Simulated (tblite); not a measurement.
**Run report: C$_{2}$H$_{8}$Cl$_{2}$Ge$_{2}$Si, geometry relaxation**

The run: geometry relaxation of C$_{2}$H$_{8}$Cl$_{2}$Ge$_{2}$Si, SMILES C=C[Si@H](Cl)[GeH2][GeH2][Cl]. Method and program: GFN2-xTB geometry optimisation, gas phase (tblite 0.8.0).

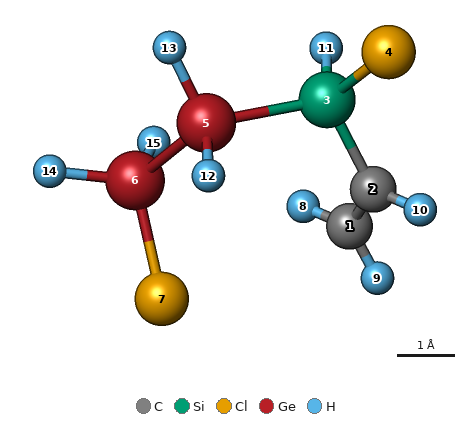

The structure as given in the input (ball-and-stick view, seen at a tilt; atoms are numbered from 1 in the order of the input). Sticks mark near contacts.

**Input**
```
{"job": {"xc": "GFN2-xTB", "basis": "xTB", "kind": "relax"}, "charge": 0, "multiplicity": 1}
C     -1.662700     0.427900    -1.382500
C     -1.981400    -0.220600    -0.271900
Si    -0.764700    -1.389100     0.528300
Cl    -1.717100    -2.390600     2.087500
Ge     1.033000    -0.211700     1.371500
Ge     2.117700     0.991500    -0.397900
Cl     1.009400     2.799900    -0.835400
H     -0.699900     0.306900    -1.856900
H     -2.390500     1.098600    -1.830300
H     -2.959100    -0.097600     0.193500
H     -0.312600    -2.362500    -0.474300
H      0.544800     0.783900     2.448200
H      2.029600    -1.210200     2.004600
H      3.560100     1.372900     0.052400
H      2.189000     0.108700    -1.658800
```

The first line tells a small driver script what to run in tblite; the rest is the geometry in Å.

Command:
```bash
OMP_NUM_THREADS=1 python <driver script> task.json out
```

**What the program printed**
```
step      E/eV     max force
  0    -628.68750    1.132
  1    -628.74351    0.698
  2    -628.81197    0.524
  3    -628.82922    0.420
  4    -628.87536    0.503
  5    -628.88236    0.375
  6    -628.89413    0.289
  7    -628.90210    0.234
  8    -628.90758    0.225
  9    -628.91178    0.134
 10    -628.91449    0.127
 11    -628.91630    0.119
 12    -628.91774    0.102
 13    -628.91899    0.112
 14    -628.91993    0.085
 15    -628.92062    0.060
 16    -628.92117    0.067
 17    -628.92167    0.069
 18    -628.92208    0.075
 19    -628.92239    0.056
 20    -628.92266    0.045
 21    -628.92297    0.047
 22    -628.92331    0.041
 23    -628.92367    0.053
 24    -628.92404    0.060
 25    -628.92448    0.056
 26    -628.92501    0.060
 27    -628.92557    0.064
 28    -628.92599    0.052
 29    -628.92627    0.057
 30    -628.92650    0.052
 31    -628.92681    0.043
 32    -628.92724    0.055
 33    -628.92780    0.052
 34    -628.92845    0.070
 35    -628.92907    0.074
 36    -628.92962    0.065
 37    -628.93020    0.069
 38    -628.93085    0.090
 39    -628.93159    0.094
 40    -628.93234    0.070
 41    -628.93291    0.062
 42    -628.93330    0.054
 43    -628.93367    0.054
 44    -628.93412    0.064
 45    -628.93464    0.060
 46    -628.93513    0.053
 47    -628.93553    0.055
 48    -628.93594    0.049
 49    -628.93647    0.069
 50    -628.93711    0.071
 51    -628.93767    0.057
 52    -628.93805    0.043
 53    -628.93828    0.041
 54    -628.93850    0.041
 55    -628.93878    0.046
 56    -628.93913    0.049
 57    -628.93950    0.051
 58    -628.93979    0.053
 59    -628.93997    0.056
 60    -628.94017    0.038
 61    -628.94017    0.037
 62    -628.94027    0.030
 63    -628.94048    0.037
 64    -628.94057    0.042
 65    -628.94083    0.055
 66    -628.94105    0.055
 67    -628.94117    0.037
 68    -628.94130    0.031
 69    -628.94147    0.051
 70    -628.94168    0.058
 71    -628.94186    0.038
 72    -628.94200    0.033
 73    -628.94215    0.043
 74    -628.94236    0.068
 75    -628.94265    0.075
 76    -628.94298    0.056
 77    -628.94325    0.043
 78    -628.94346    0.041
 79    -628.94363    0.039
 80    -628.94379    0.037
 81    -628.94396    0.039
 82    -628.94414    0.042
 83    -628.94435    0.058
 84    -628.94457    0.056
 85    -628.94479    0.054
 86    -628.94499    0.047
 87    -628.94516    0.031
 88    -628.94530    0.025
 89    -628.94540    0.026
 90    -628.94548    0.025
 91    -628.94559    0.029
 92    -628.94572    0.036
 93    -628.94587    0.037
 94    -628.94600    0.037
 95    -628.94612    0.035
 96    -628.94624    0.034
 97    -628.94640    0.036
 98    -628.94657    0.033
 99    -628.94671    0.031
100    -628.94683    0.030
101    -628.94695    0.030
102    -628.94707    0.026
103    -628.94714    0.017
104    -628.94719    0.019
105    -628.94724    0.022
106    -628.94733    0.039
107    -628.94748    0.053
108    -628.94768    0.055
109    -628.94789    0.067
110    -628.94809    0.067
111    -628.94833    0.048
112    -628.94869    0.054
113    -628.94897    0.048
114    -628.94930    0.052
115    -628.94956    0.045
116    -628.94991    0.055
117    -628.95035    0.070
118    -628.95079    0.055
119    -628.95098    0.043
120    -628.95124    0.046
121    -628.95138    0.040
122    -628.95175    0.040
123    -628.95208    0.052
124    -628.95249    0.048
125    -628.95270    0.032
126    -628.95277    0.029
127    -628.95284    0.017
128    -628.95287    0.016
129    -628.95297    0.025
130    -628.95303    0.029
131    -628.95316    0.025
132    -628.95327    0.029
133    -628.95338    0.026
134    -628.95348    0.027
135    -628.95362    0.040
136    -628.95379    0.040
137    -628.95392    0.037
138    -628.95401    0.036
139    -628.95410    0.019
140    -628.95417    0.020
141    -628.95424    0.024
142    -628.95438    0.034
143    -628.95455    0.043
144    -628.95476    0.036
145    -628.95489    0.034
146    -628.95496    0.027
147    -628.95503    0.019
148    -628.95507    0.014
149    -628.95512    0.016
150    -628.95518    0.016
151    -628.95522    0.013
152    -628.95525    0.009
153    -628.95526    0.006
154    -628.95527    0.005
155    -628.95527    0.005
156    -628.95528    0.006
157    -628.95528    0.007
158    -628.95529    0.006
159    -628.95529    0.005
160    -628.95530    0.005
161    -628.95530    0.004
```

**Trajectory as extended XYZ (Å, eV, eV/Å), 7 of the 12 frames kept, from step=0 to step=161**
```
15
Properties=species:S:1:pos:R:3:forces:R:3 step=0 energy=-628.68750
C    -1.6627    0.4279   -1.3825   -0.6410   0.2110   0.1390
C    -1.9814   -0.2206   -0.2719   -0.1460  -0.0880   0.0030
Si   -0.7647   -1.3891    0.5283   -0.4840  -0.8150   0.6190
Cl   -1.7171   -2.3906    2.0875    0.3520   0.3440  -0.6160
Ge    1.0330   -0.2117    1.3715    0.1150   0.1040   0.3530
Ge    2.1177    0.9915   -0.3979   -0.1450   0.3590   0.3900
Cl    1.0094    2.7999   -0.8354    0.5060  -0.5980   0.0290
H    -0.6999    0.3069   -1.8569   -0.1040   0.0800  -0.0510
H    -2.3905    1.0986   -1.8303    0.3810  -0.0520  -0.1360
H    -2.9591   -0.0976    0.1935    0.1900   0.0950  -0.2230
H    -0.3126   -2.3625   -0.4743   -0.0610  -0.1090   0.0410
H     0.5448    0.7839    2.4482    0.3790  -0.3740  -0.1520
H     2.0296   -1.2102    2.0046   -0.2110   0.4870   0.0310
H     3.5601    1.3729    0.0524   -0.2670   0.0360  -0.4390
H     2.1890    0.1087   -1.6588    0.1380   0.3180   0.0120
15
Properties=species:S:1:pos:R:3:forces:R:3 step=29 energy=-628.92627
C    -1.7040    0.4286   -1.3748    0.0060  -0.0130  -0.0010
C    -2.0188   -0.2665   -0.2920   -0.0090  -0.0150   0.0000
Si   -0.8407   -1.4778    0.5470   -0.0200   0.0170  -0.0070
Cl   -1.8086   -2.3998    2.0595    0.0390   0.0400  -0.0130
Ge    1.0072   -0.2495    1.3613   -0.0080  -0.0030  -0.0080
Ge    2.1518    1.0135   -0.3400   -0.0020  -0.0270  -0.0200
Cl    1.1428    2.7944   -0.8301   -0.0060   0.0180   0.0010
H    -0.7423    0.3237   -1.8577   -0.0030  -0.0040   0.0100
H    -2.3826    1.1289   -1.8368    0.0100  -0.0040   0.0240
H    -2.9956   -0.1217    0.1549   -0.0080  -0.0070  -0.0220
H    -0.3888   -2.5074   -0.3968   -0.0100  -0.0010   0.0100
H     0.6541    0.7295    2.4587    0.0040  -0.0100   0.0090
H     2.0604   -1.0900    2.0512    0.0020   0.0000   0.0050
H     3.5885    1.4453   -0.0610   -0.0050  -0.0130   0.0190
H     2.2723    0.2567   -1.6654    0.0100   0.0210  -0.0060
15
Properties=species:S:1:pos:R:3:forces:R:3 step=58 energy=-628.93979
C    -1.7076    0.4157   -1.3491    0.0040   0.0110  -0.0050
C    -2.0835   -0.3481   -0.3347    0.0090  -0.0420  -0.0310
Si   -0.9005   -1.5019    0.5744   -0.0110  -0.0050  -0.0070
Cl   -1.7754   -2.1833    2.2575   -0.0250   0.0070   0.0050
Ge    1.0054   -0.2756    1.2269    0.0160   0.0100   0.0200
Ge    2.2018    1.0711   -0.3690    0.0050  -0.0160  -0.0100
Cl    1.2527    2.9142   -0.7313   -0.0030   0.0020  -0.0110
H    -0.6910    0.4150   -1.7179    0.0290  -0.0020   0.0190
H    -2.3841    1.0776   -1.8649   -0.0270   0.0100   0.0020
H    -3.1160   -0.3109   -0.0100   -0.0090  -0.0040   0.0080
H    -0.5616   -2.6684   -0.2510    0.0070   0.0340   0.0080
H     0.6830    0.6698    2.3637    0.0040  -0.0110   0.0080
H     2.0578   -1.1425    1.8850    0.0090  -0.0100   0.0000
H     3.6236    1.4335    0.0496   -0.0010   0.0010  -0.0110
H     2.3909    0.4419   -1.7511   -0.0080   0.0140   0.0050
15
Properties=species:S:1:pos:R:3:forces:R:3 step=87 energy=-628.94516
C    -1.6950    0.4412   -1.3433   -0.0060  -0.0140   0.0070
C    -2.0778   -0.3697   -0.3691    0.0150   0.0130  -0.0180
Si   -0.8972   -1.4791    0.5943    0.0030   0.0150   0.0140
Cl   -1.8543   -2.1414    2.2399    0.0060   0.0010   0.0300
Ge    1.0166   -0.2675    1.2658   -0.0050  -0.0130   0.0090
Ge    2.1766    1.0628   -0.3707    0.0190   0.0160   0.0050
Cl    1.2298    2.9067   -0.7447    0.0000   0.0040  -0.0020
H    -0.6621    0.5125   -1.6553    0.0250  -0.0030   0.0070
H    -2.3861    1.0713   -1.8790   -0.0130   0.0190  -0.0140
H    -3.1268   -0.3961   -0.1001   -0.0120  -0.0160   0.0010
H    -0.5089   -2.6506   -0.1986   -0.0030  -0.0110  -0.0170
H     0.7609    0.6527    2.4406    0.0020  -0.0210  -0.0100
H     2.0832   -1.1751    1.8469   -0.0180   0.0130   0.0010
H     3.6120    1.4295   -0.0025   -0.0080  -0.0060  -0.0060
H     2.3246    0.4107   -1.7461   -0.0050   0.0030  -0.0060
15
Properties=species:S:1:pos:R:3:forces:R:3 step=102 energy=-628.94707
C    -1.6821    0.4511   -1.3380    0.0020   0.0040  -0.0130
C    -2.0791   -0.3836   -0.3902   -0.0070   0.0020   0.0080
Si   -0.9013   -1.4701    0.6043    0.0080  -0.0090  -0.0230
Cl   -1.8358   -2.1000    2.2752   -0.0180  -0.0010   0.0150
Ge    1.0181   -0.2672    1.2684   -0.0110  -0.0030  -0.0130
Ge    2.1686    1.0712   -0.3711   -0.0150  -0.0110  -0.0070
Cl    1.2299    2.9209   -0.7392    0.0060   0.0050   0.0110
H    -0.6379    0.5603   -1.6014   -0.0100   0.0000   0.0080
H    -2.3694    1.0649   -1.8990    0.0080  -0.0050   0.0060
H    -3.1381   -0.4517   -0.1692    0.0140  -0.0090   0.0010
H    -0.5262   -2.6552   -0.1787   -0.0040   0.0070   0.0160
H     0.7770    0.6243    2.4662   -0.0050   0.0090  -0.0080
H     2.0777   -1.1924    1.8298    0.0100  -0.0010  -0.0070
H     3.6118    1.4226   -0.0313    0.0180   0.0050   0.0050
H     2.2824    0.4128   -1.7477    0.0020   0.0070   0.0010
15
Properties=species:S:1:pos:R:3:forces:R:3 step=131 energy=-628.95316
C    -1.6482    0.4647   -1.2919   -0.0090  -0.0200   0.0120
C    -2.0698   -0.4884   -0.4756    0.0050   0.0040  -0.0150
Si   -0.9387   -1.4886    0.6548   -0.0050   0.0210  -0.0130
Cl   -1.9182   -1.8637    2.3763   -0.0040   0.0020   0.0180
Ge    1.0183   -0.2854    1.2004   -0.0050  -0.0020   0.0090
Ge    2.1594    1.1032   -0.4054    0.0120   0.0020  -0.0090
Cl    1.3254    3.0300   -0.5702   -0.0090   0.0170   0.0080
H    -0.6014    0.7344   -1.3610   -0.0220   0.0050  -0.0040
H    -2.3133    1.0252   -1.9293   -0.0080  -0.0040  -0.0030
H    -3.1290   -0.7180   -0.4463    0.0200   0.0080  -0.0020
H    -0.6163   -2.7801    0.0386    0.0080  -0.0070  -0.0090
H     0.8220    0.5848    2.4225    0.0030  -0.0020  -0.0020
H     2.0957   -1.2229    1.7063    0.0010  -0.0060   0.0030
H     3.6341    1.3438   -0.1022    0.0140  -0.0070   0.0050
H     2.1759    0.5688   -1.8388   -0.0010  -0.0110   0.0010
15
Properties=species:S:1:pos:R:3:forces:R:3 step=161 energy=-628.95530
C    -1.6778    0.4744   -1.2867    0.0010  -0.0020  -0.0020
C    -2.0545   -0.5534   -0.5433    0.0000   0.0010   0.0020
Si   -0.9471   -1.4653    0.6805    0.0020  -0.0010   0.0020
Cl   -1.9557   -1.6902    2.4133   -0.0020   0.0000   0.0010
Ge    1.0352   -0.2896    1.1887    0.0000   0.0010   0.0010
Ge    2.1702    1.1149   -0.4081    0.0000  -0.0040  -0.0010
Cl    1.4043    3.0775   -0.4484    0.0010   0.0020  -0.0030
H    -0.6740    0.8778   -1.2406   -0.0010   0.0010   0.0030
H    -2.3436    0.9693   -1.9761   -0.0010   0.0020   0.0010
H    -3.0749   -0.9081   -0.6306    0.0000   0.0000  -0.0020
H    -0.6432   -2.8058    0.1664    0.0020   0.0000  -0.0020
H     0.8872    0.5517    2.4375    0.0000  -0.0020  -0.0020
H     2.1024   -1.2649    1.6446   -0.0020   0.0020   0.0000
H     3.6662    1.2811   -0.1587   -0.0020  -0.0020  -0.0010
H     2.1010    0.6385   -1.8604    0.0010   0.0020   0.0030
```

**Results in brief**

| quantity | value |
| --- | --- |
| outcome | converged |
| total energy | −628.9553 eV |
| hardware | 1 CPU thread, shared host |
| wall time | 1.4 s |
| peak memory | 0.2 GiB |

Hardware: one thread of Arm Neoverse V2. The machine was shared with other jobs.
